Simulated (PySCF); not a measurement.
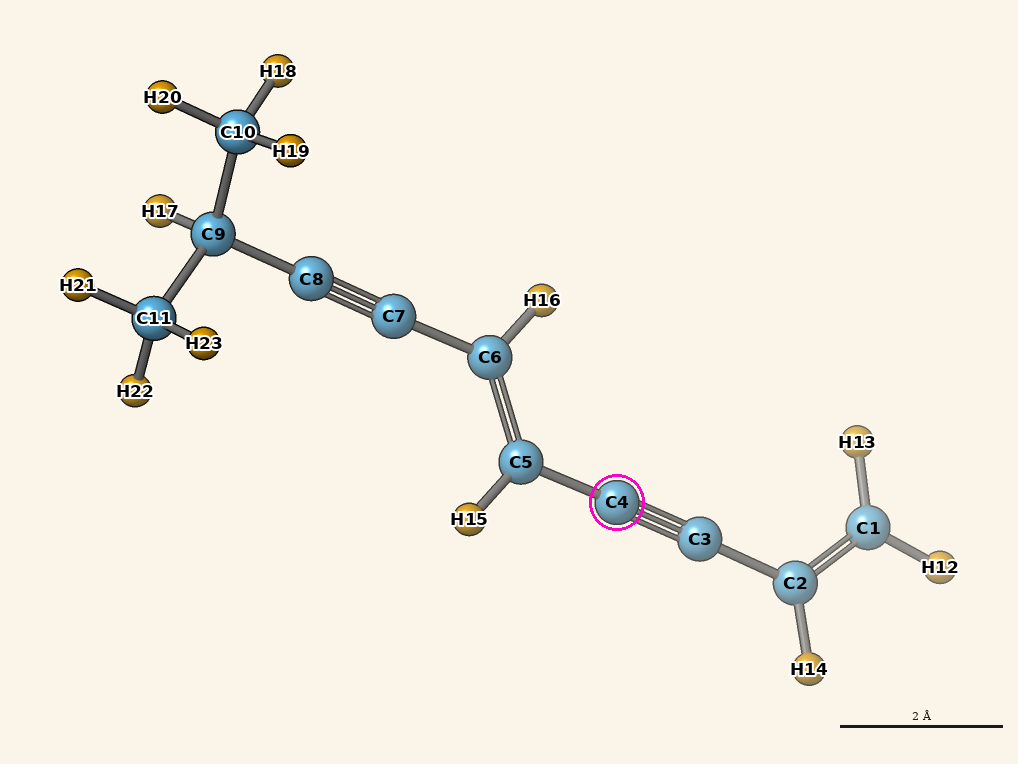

Orthographic view. Distant atoms are faded towards the background colour. Computed geometry: PBE0-D3(BJ)/def2-SVP optimisation. No frequency run is at hand to confirm it as a minimum.

**Name the neighbours of the circled atom.**

The circled atom is C4; it is bonded to C3, C5.

**Of C9 and H17, which is nearer the viewer?**

C9; the bond to H17 points away from the viewer, so it looks shorter than its 1.11 Å.

**What is the shortest path along bonds from the circled atom to H13?**

C4–C3–C2–C1–H13, 4 bonds; through space the two are 3.65 Å apart.

Time and hardware: the PBE0-D3(BJ)/def2-SVP geometry optimisation behind this (23 atoms in its input) took 4.7 min of wall time on 2 threads of Intel Xeon at 2.5 GHz, with a peak memory of 1.1 GiB. The host was shared, so the time is rough.
